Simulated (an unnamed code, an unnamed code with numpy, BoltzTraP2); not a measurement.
# NaTlI2 (invented, CuAu-ordered zincblende type): band edges against volume, part 4 of 4

Aim: follow the gap, extrema and masses of NaTlI2 (invented, CuAu-ordered zincblende type) with volume. The cell was relaxed beforehand at this level; its volume lies 28.4 % over that of the starting entry.

unnamed code; DFT PBEsol, scalar-relativistic, plane waves, PAW.

So far, gap on the ground-state mesh (eV): step 2 (tighter thresholds) 2.62; step 6 (effective masses, V/V0 1.06) 2.69; step 9 (curvature at the band edges, V/V0 1.03) 2.66; step 12 (curvature at the band edges, V/V0 0.97) 2.58; step 15 (effective masses, V/V0 0.94) 2.54.

### 16. Another volume, V/V0 0.9

The next volume of the series.

The cell differs from the one that the last finished run ended in (a 5.108 → 5.035 Å, b 5.108 → 5.035 Å, c 7.299 → 7.192 Å).

The input, input.yaml:

```yaml
crystal:
  lattice:
    - [5.0352424719, 0.0, 0.0]
    - [0.0, 5.0352424719, 0.0]
    - [0.0, 0.0, 7.1917495586]
  atoms:
    - { symbol: Na, position: [0.0, 0.0, 0.0] }
    - { symbol: Tl, position: [0.5, 0.5, 0.5] }
    - { symbol: I, position: [0.0, 0.5, 0.2192142035] }
    - { symbol: I, position: [0.5, 0.0, 0.7807857965] }
kpoints:
  mp_grid: { grid: [6, 6, 4] }
hamiltonian:
  xc: pbesol
scf:
  occupations: { method: gaussian, width: 0.02 }
output:
  forces: true
  stress: true
  eigenvalues: true
  write_density: true
  write_potential: true
  elf: true
  volumetric_format: npy
relax:
  adjacent_minimum: "off"
  f_tol: 0.001
  max_steps: 60
  cell: { stress_tol: 0.02, fix: [volume] }
```

Run with:

```bash
$ dft run input.yaml --threads 4 --pin off --max-ram 8192MiB --backend cpu --events-out ev --progress --plain --runs-dir out
```

Numbers of over 12 decimals in the logs are rounded to 6 here.

The log of the run:

```text
[...]
Crystal: 4 atoms, lattice volume = 182.337 Å³
Basis set: ecut = 420 eV, 3581 PW (Γ), exchange–correlation on 72×72×100 points (8 copies of the dense FFT grid, shifted against one another)
Bands: 34, of which v1, the nominal top of the filled ones, is band 28 counted from 1 (27 counted from 0)
Symmetry: 8 space group operations
[...]
k-points: 30 of 144 (time reversal used)
[...]
--- Relaxed structure (3 steps of the walk, 3 accepted, 1 SCFs on fresh bases) ---
[...]
cell:  # Å, volume = 182.3372 Å³
    - [5.033271, 0.0, 0]
    - [0.0, 5.033271, 0.0]
    - [0, 0.0, 7.197384]
  atoms:
    - { symbol: Na, position: [0, 0.0, 1.2060510880154323e-19] }
    - { symbol: Tl, position: [0.500000, 0.500000, 0.5] }
    - { symbol: I, position: [0, 0.500000, 0.214587] }
    - { symbol: I, position: [0.500000, 0.0, 0.785413] }
[key lines of the parts left out:]
SCF converged after 6 iterations
Free energy (F): -27639.253604 eV
Fermi energy:    4.173511 eV
P = ⅓ Tr σ = 1.4558 GPa (14.558 kbar)
```

Elapsed: 20 s, on 4 threads of Arm Neoverse V1, shared host; peak memory 0.56 GiB.

The relaxation ends with a largest force component of 2.1e-4 eV/Å.

### 17. Bands over the whole zone, band mesh 8×8×6, V/V0 0.9

The input, input.yaml:

```yaml
crystal:
  lattice:
    - [5.0332711864, 0.0, 0.0]
    - [0.0, 5.0332711864, 0.0]
    - [0.0, 0.0, 7.1973839731]
  atoms:
    - { symbol: Na, position: [0.0, 0.0, 0.0] }
    - { symbol: Tl, position: [0.5, 0.5, 0.5] }
    - { symbol: I, position: [0.0, 0.5, 0.2145871756] }
    - { symbol: I, position: [0.5, 0.0, 0.7854128244] }
kpoints:
  mp_grid: { grid: [6, 6, 4] }
  band_path:
    path:
      - [[0.0, 0.0, 0.0], [0.0, 0.5, 0.0], [0.5, 0.5, 0.0], [0.0, 0.0, 0.0], [0.0, 0.0, 0.5], [0.0, 0.5, 0.5], [0.5, 0.5, 0.5], [0.0, 0.0, 0.5]]
      - [[0.0, 0.5, 0.0], [0.0, 0.5, 0.5]]
      - [[0.5, 0.5, 0.0], [0.5, 0.5, 0.5]]
    npoints: 8
hamiltonian:
  xc: pbesol
scf:
  occupations: { method: gaussian, width: 0.01 }
  n_extra_bands: 10
output:
  eigenvalues: true
  boltztrap: { nscf_kmesh: [8, 8, 6] }
checkpoint:
  read: start.run
  write: ck
  compress: false
  write_wavefunctions: false
  write_every: 100000
```

The log of the run:

```text
[...]
Crystal: 4 atoms, lattice volume = 182.337 Å³
Basis set: ecut = 420 eV, 3581 PW (Γ)
Bands: 38, of which v1, the nominal top of the filled ones, is band 28 counted from 1 (27 counted from 0)
Symmetry: 8 space group operations
[...]
k-points: 30 of 144 (time reversal used)
[...]
--- Band table (eV; the first three rows and the last of 30) ---
  k-point 0: bands = [... 24 lower, 1.4070, 1.5783, 1.5783, 1.7051, 5.7658, 6.5932, 7.0015, 7.0015, ... 6 higher]
  k-point 1: bands = [... 24 lower, 1.0277, 1.4734, 1.4734, 2.2109, 5.5991, 6.8814, 7.0998, 7.0998, ... 6 higher]
  k-point 2: bands = [... 24 lower, 1.2223, 1.2563, 1.2563, 2.5291, 5.4069, 7.2053, 7.2053, 7.3622, ... 6 higher]
  k-point 29: bands = [... 24 lower, 0.8373, 0.8373, 0.9665, 2.9402, 6.4256, 6.4256, 7.8778, 8.2554, ... 6 higher]
[key lines of the parts left out:]
SCF converged after 3 iterations
Free energy (F): -27639.253634 eV
Fermi energy:    4.173555 eV
```

Wall time 19 s (4 threads); peak memory 0.6 GiB.

Electronic bands along the path, in eV, zero at the Fermi level of the run; v1 is the highest filled band, c1 the lowest empty one:

```
    point     v4     v3     v2     v1    c1    c2    c3    c4
        Γ  -2.77  -2.60  -2.60  -2.47  1.59  2.42  2.83  2.83
        X  -3.35  -2.86  -2.84  -1.47  2.11  2.42  2.99  3.70
        M  -3.25  -3.25  -3.06  -1.90  1.39  1.39  3.73  4.28
        Γ  -2.77  -2.60  -2.60  -2.47  1.59  2.42  2.83  2.83
        Z  -2.95  -2.92  -2.92  -1.64  1.23  3.03  3.03  3.19
        R  -2.84  -2.84  -2.84  -2.22  1.84  2.69  2.94  3.86
        A  -3.34  -3.34  -3.21  -1.23  2.25  2.25  3.70  4.08
        Z  -2.95  -2.92  -2.92  -1.64  1.23  3.03  3.03  3.19
jump to X  -3.35  -2.86  -2.84  -1.47  2.11  2.42  2.99  3.70
        R  -2.84  -2.84  -2.84  -2.22  1.84  2.69  2.94  3.86
jump to M  -3.25  -3.25  -3.06  -1.90  1.39  1.39  3.73  4.28
        A  -3.34  -3.34  -3.21  -1.23  2.25  2.25  3.70  4.08
```

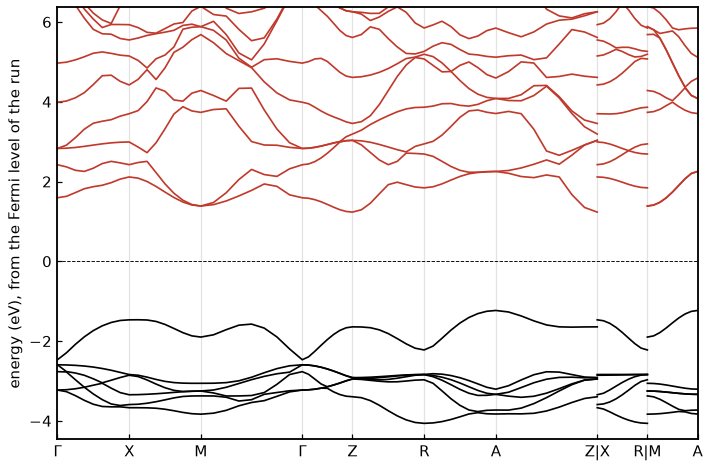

Electronic bands along the path; lines of filled and empty bands in two colours.

The path shows an indirect gap of 2.47 eV (valence top at A, conduction bottom at Z). The least direct gap is 2.88 eV.

### 18. Effective masses, V/V0 0.9

input.yaml, the sections that differ from step 17:

```yaml
kpoints:
  mp_grid: { grid: [6, 6, 4] }
output:
  eigenvalues: true
  eigenstates:
    kpoints:
      - [0.0, 0.0, -0.5]
      - [0.00640856, 0.0, -0.5]
      - [0.0, 0.00640856, -0.5]
      - [0.0, 0.0, -0.490836006]
      - [0.004531536, 0.004531536, -0.5]
      - [0.004531536, -0.004531536, -0.5]
      - [0.004531536, 0.0, -0.493520078]
      - [0.004531536, 0.0, -0.506479922]
      [... 257 more points cut here ...]
# crystal, hamiltonian, scf, checkpoint: as in step 17
```

The log of the run:

```text
[...]
Crystal: 4 atoms, lattice volume = 182.337 Å³
Basis set: ecut = 420 eV, 3581 PW (Γ)
Bands: 38, of which v1, the nominal top of the filled ones, is band 28 counted from 1 (27 counted from 0)
Symmetry: 8 space group operations
[...]
k-points: 30 of 144 (time reversal used)
[...]
--- Band table (eV; the first three rows and the last of 30) ---
  k-point 0: bands = [... 24 lower, 1.4070, 1.5783, 1.5783, 1.7051, 5.7658, 6.5932, 7.0015, 7.0015, ... 6 higher]
  k-point 1: bands = [... 24 lower, 1.0277, 1.4734, 1.4734, 2.2109, 5.5991, 6.8814, 7.0998, 7.0998, ... 6 higher]
  k-point 2: bands = [... 24 lower, 1.2223, 1.2563, 1.2563, 2.5291, 5.4069, 7.2053, 7.2053, 7.3622, ... 6 higher]
  k-point 29: bands = [... 24 lower, 0.8373, 0.8373, 0.9665, 2.9402, 6.4256, 6.4256, 7.8778, 8.2554, ... 6 higher]
[key lines of the parts left out:]
SCF converged after 3 iterations
Free energy (F): -27639.253634 eV
Fermi energy:    4.173555 eV
```

The job ended after 44 s (4 threads; peak memory 1.1 GiB).

Principal masses from central differences at 0.008 and 0.03 1/Å; none where several bands meet, where no mass tensor could be fitted or where the gap at the point is too small for a parabola. Band extrema:

```
      band  point    k1    k2    k3  valleys in the zone  degeneracy  E - E_VBM (eV)  direct gap there (eV)  m1 (m_e)  m2 (m_e)  m3 (m_e)  DOS mass of one valley (m_e)  conductivity mass (m_e)  non-parabolicity (1/eV)
conduction      Z     0     0  -0.5                    1           1           2.467                  2.878     0.395     0.395     0.708                          0.48                    0.464                        -
conduction      M  -0.5  -0.5     0                    1           2           2.619                  3.285         -         -         -                             -                        -                        -
conduction      R     0  -0.5  -0.5                    2           1           3.074                  4.064     0.828      1.04      1.07                         0.971                    0.965                        -
   valence      A  -0.5  -0.5  -0.5                    1           1               0                  3.485     0.491      1.21      1.21                         0.896                    0.813                        -
   valence      X     0  -0.5     0                    2           1         -0.2346                  3.582         -         -         -                             -                        -                        -
```

At V/V0 = 0.9 the gap is 2.47 eV, from A to Z, against 2.54 eV (A to Z) at 0.94.

### 19. Another volume, V/V0 0.85

The next volume of the series.

The cell differs from the one that the last finished run ended in (a 5.033 → 4.940 Å, b 5.033 → 4.940 Å, c 7.197 → 7.056 Å).

The input, input.yaml:

```yaml
crystal:
  lattice:
    - [4.9402151242, 0.0, 0.0]
    - [0.0, 4.9402151242, 0.0]
    - [0.0, 0.0, 7.0560236449]
  atoms:
    - { symbol: Na, position: [0.0, 0.0, 0.0] }
    - { symbol: Tl, position: [0.5, 0.5, 0.5] }
    - { symbol: I, position: [0.0, 0.5, 0.2192142035] }
    - { symbol: I, position: [0.5, 0.0, 0.7807857965] }
kpoints:
  mp_grid: { grid: [6, 6, 4] }
hamiltonian:
  xc: pbesol
scf:
  occupations: { method: gaussian, width: 0.02 }
output:
  forces: true
  stress: true
  eigenvalues: true
relax:
  adjacent_minimum: "off"
  f_tol: 0.001
  max_steps: 60
  cell: { stress_tol: 0.02, fix: [volume] }
```

The log of the run:

```text
[...]
Crystal: 4 atoms, lattice volume = 172.207 Å³
Basis set: ecut = 420 eV, 3355 PW (Γ), exchange–correlation on 72×72×96 points (8 copies of the dense FFT grid, shifted against one another)
Bands: 34, of which v1, the nominal top of the filled ones, is band 28 counted from 1 (27 counted from 0)
Symmetry: 8 space group operations
[...]
k-points: 30 of 144 (time reversal used)
[...]
--- Relaxed structure (18 steps of the walk, 18 accepted, 2 SCFs on fresh bases) ---
[...]
cell:  # Å, volume = 172.2074 Å³
    - [4.485620, 0, 0]
    - [0, 4.485620, 0.0]
    - [0, 0.0, 8.558680]
  atoms:
    - { symbol: Na, position: [0, 0, -3.9950626448081616e-19] }
    - { symbol: Tl, position: [0.5, 0.5, 0.5] }
    - { symbol: I, position: [0, 0.5, 0.224826] }
    - { symbol: I, position: [0.5, 0, 0.775174] }
[key lines of the parts left out:]
SCF converged after 9 iterations
Free energy (F): -27639.189327 eV
Fermi energy:    4.336895 eV
P = ⅓ Tr σ = 1.5424 GPa (15.424 kbar)
```

Run time: 87 s. Hardware: 4 threads; peak memory 0.55 GiB.

The relaxation ends with a largest force component of 8.2e-5 eV/Å.

### 20. Band mesh and path, band mesh 10×10×6, V/V0 0.85

The input, input.yaml:

```yaml
crystal:
  lattice:
    - [4.4856200513, 0.0, 0.0]
    - [0.0, 4.4856200513, 0.0]
    - [0.0, 0.0, 8.5586798327]
  atoms:
    - { symbol: Na, position: [0.0, 0.0, 0.0] }
    - { symbol: Tl, position: [0.5, 0.5, 0.5] }
    - { symbol: I, position: [0.0, 0.5, 0.2248263906] }
    - { symbol: I, position: [0.5, 0.0, 0.7751736094] }
kpoints:
  mp_grid: { grid: [6, 6, 4] }
  band_path:
    path:
      - [[0.0, 0.0, 0.0], [0.0, 0.5, 0.0], [0.5, 0.5, 0.0], [0.0, 0.0, 0.0], [0.0, 0.0, 0.5], [0.0, 0.5, 0.5], [0.5, 0.5, 0.5], [0.0, 0.0, 0.5]]
      - [[0.0, 0.5, 0.0], [0.0, 0.5, 0.5]]
      - [[0.5, 0.5, 0.0], [0.5, 0.5, 0.5]]
    npoints: 8
hamiltonian:
  xc: pbesol
scf:
  occupations: { method: gaussian, width: 0.01 }
  n_extra_bands: 10
output:
  eigenvalues: true
  boltztrap: { nscf_kmesh: [10, 10, 6] }
checkpoint:
  read: start.run
  write: ck
  compress: false
  write_wavefunctions: false
  write_every: 100000
```

The log of the run:

```text
[...]
Crystal: 4 atoms, lattice volume = 172.207 Å³
Basis set: ecut = 420 eV, 3357 PW (Γ)
Bands: 38, of which v1, the nominal top of the filled ones, is band 28 counted from 1 (27 counted from 0)
Symmetry: 8 space group operations
[...]
k-points: 30 of 144 (time reversal used)
[...]
--- Band table (eV; the first three rows and the last of 30) ---
  k-point 0: bands = [... 24 lower, 1.9882, 2.1688, 2.3463, 2.3463, 6.6501, 7.5202, 7.7936, 7.7936, ... 6 higher]
  k-point 1: bands = [... 24 lower, 2.0320, 2.2933, 2.2933, 2.6769, 6.3645, 7.6591, 7.8680, 7.8680, ... 6 higher]
  k-point 2: bands = [... 24 lower, 2.1106, 2.2054, 2.2054, 3.0497, 6.0730, 7.8228, 7.9477, 7.9477, ... 6 higher]
  k-point 29: bands = [... 24 lower, 1.2607, 1.2841, 1.2841, 2.8286, 6.2155, 6.2155, 7.5820, 8.0791, ... 6 higher]
[key lines of the parts left out:]
SCF converged after 3 iterations
Free energy (F): -27639.189325 eV
Fermi energy:    4.336861 eV
```

The job ended after 20 s (4 threads; peak memory 0.62 GiB; 77 s of CPU time).

### 21. Effective masses, V/V0 0.85

input.yaml, the sections that differ from step 20:

```yaml
kpoints:
  mp_grid: { grid: [6, 6, 4] }
output:
  eigenvalues: true
  eigenstates:
    kpoints:
      - [0.0, -0.5, -0.5]
      - [0.005711269, -0.5, -0.5]
      - [0.0, -0.494288731, -0.5]
      - [0.0, -0.5, -0.48910275]
      - [0.004038477, -0.495961523, -0.5]
      - [0.004038477, -0.504038477, -0.5]
      - [0.004038477, -0.5, -0.492294481]
      - [0.004038477, -0.5, -0.507705519]
      [... 257 more points cut here ...]
# crystal, hamiltonian, scf, checkpoint: as in step 20
```

The log of the run:

```text
[...]
Crystal: 4 atoms, lattice volume = 172.207 Å³
Basis set: ecut = 420 eV, 3357 PW (Γ)
Bands: 38, of which v1, the nominal top of the filled ones, is band 28 counted from 1 (27 counted from 0)
Symmetry: 8 space group operations
[...]
k-points: 30 of 144 (time reversal used)
[...]
--- Band table (eV; the first three rows and the last of 30) ---
  k-point 0: bands = [... 24 lower, 1.9882, 2.1688, 2.3463, 2.3463, 6.6501, 7.5202, 7.7936, 7.7936, ... 6 higher]
  k-point 1: bands = [... 24 lower, 2.0320, 2.2933, 2.2933, 2.6769, 6.3645, 7.6591, 7.8680, 7.8680, ... 6 higher]
  k-point 2: bands = [... 24 lower, 2.1106, 2.2054, 2.2054, 3.0497, 6.0730, 7.8228, 7.9477, 7.9477, ... 6 higher]
  k-point 29: bands = [... 24 lower, 1.2607, 1.2841, 1.2841, 2.8286, 6.2155, 6.2155, 7.5820, 8.0791, ... 6 higher]
[key lines of the parts left out:]
SCF converged after 3 iterations
Free energy (F): -27639.189325 eV
Fermi energy:    4.336861 eV
```

The job ended after 39 s (4 threads; peak memory 1 GiB; 2.6 min of CPU time).

At V/V0 = 0.85 the gap is 2.54 eV, from k = (0.11, 0.11, -0.5) to R, against 2.47 eV (A to Z) at 0.9.

### 22. The series

This step: DFT PBEsol, scalar-relativistic, plane waves, PAW (unnamed code with numpy post-processing).

Series, by row:

```
V/V0  pressure (GPa)  gap (eV)      VBM  CBM  electron conductivity mass (m_e)  hole conductivity mass (m_e)
1.06           -0.55     2.688        A    Z                              0.54                          1.11
1.03            -0.3     2.658        A    Z                             0.527                          1.05
   1               0     2.624        A    Z                             0.512                         0.995
0.97            0.35     2.583        A    Z                             0.497                         0.938
0.94            0.77     2.537        A    Z                             0.483                         0.884
 0.9            1.46     2.467        A    Z                             0.464                         0.813
0.85            1.54     2.544  general    R                             0.676                         0.976
```

The gap by pressure:

```
pressure (GPa)  gap (eV)
        -0.550      2.69
        -0.300      2.66
         0.000      2.62
         0.350      2.58
         0.770      2.54
         1.460      2.47
         1.540      2.54
```

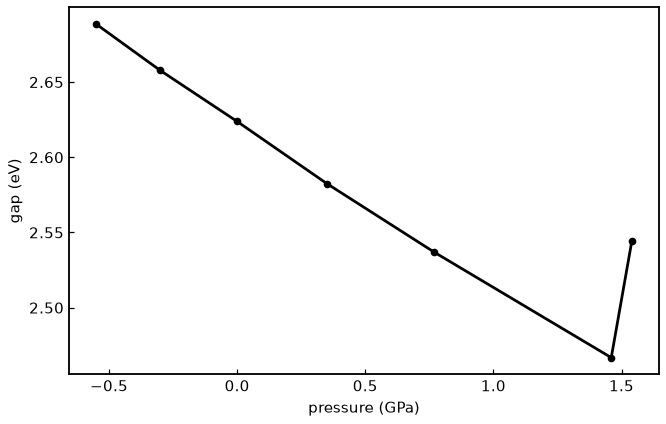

Gap, plotted against pressure.

### 23. What came out

```
V/V0, first and last                             : 1.06 and 0.85
pressure (GPa), first and last                   : -0.55 and 1.54
gap (eV), first and last                         : 2.688 and 2.544
VBM, first and last                              : A and general
CBM, first and last                              : Z and R
electron conductivity mass (m_e), first and last : 0.54 and 0.676
hole conductivity mass (m_e), first and last     : 1.11 and 0.976
```

A parabola through the 4 points from -0.6 to 0.3 GPa with the conduction minimum at Z gives a gap of 2.62 eV and a slope of -117 meV/GPa at zero pressure. The conduction-band minimum moves to another point within the series. A real crystal may change phase within this range. Semilocal functionals usually give gaps that are too small, and light masses that are too light along with them. Spin–orbit coupling is left out, which can shift and split bands of the heavier elements. The structure was built on a prototype and is not known to exist; its stability against other structures was not tested.

[Launcher and loader lines and one remark on files are left out of these logs.]

[Logs are printed without paths, hosts, clocks, repeated set-up lines and the standing remarks that a program may print on its own settings, such as how far it seeks lower states.]

[Hosts, paths, dates, database ids (printed as entryN), source tags and the programs' standing remarks are cut or masked in the printed files.]
